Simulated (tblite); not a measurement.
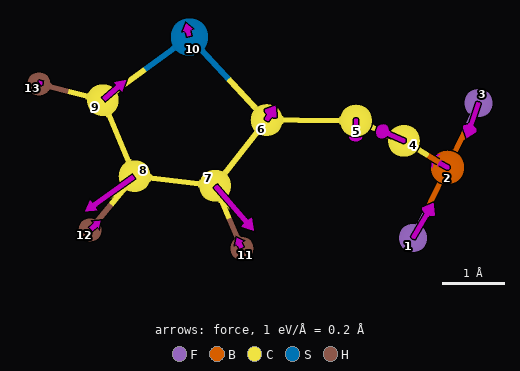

Starting geometry of C$_{6}$H$_{3}$BF$_{2}$S (charge +1, multiplicity 2) with the computed forces as purple arrows. Style: ball-and-stick. Shown at a tilt.

These are results of GFN2-xTB geometry optimisation, gas phase in tblite 0.8.0, not measurements. 

**Is this structure relaxed? If not, where do the atoms go?**

It isn't relaxed: the largest force vector, on C5, is 6.74 eV/Å. The final displacements have little in common with the starting forces (cosine between the two patterns 0.25). F3 moves most after the best rigid fit: 1.70 Å. By element the largest moves are F 1.70 Å, C 1.56 Å, H 1.22 Å, S 0.79 Å, B 0.50 Å. Some distances before and after: F1–B2 1.469 → 1.299 Å, B2–F3 1.443 → 1.299 Å, C4–C5 1.321 → 1.225 Å, C5–C6 1.461 → 1.370 Å. Bond angles that change, for instance: C4–C5–C6 119.9° → 179.4°, C5–C6–S10 133.6° → 120.8°, C7–C6–S10 99.5° → 110.7°. The energy falls by 317.9 kJ/mol in 135 geometry steps.

Cost: the GFN2-xTB geometry optimisation behind this (13 atoms in its input) took 0.8 s of wall time on one thread of Arm Neoverse V2, with a peak memory of 0.18 GiB. The host was shared with other jobs.
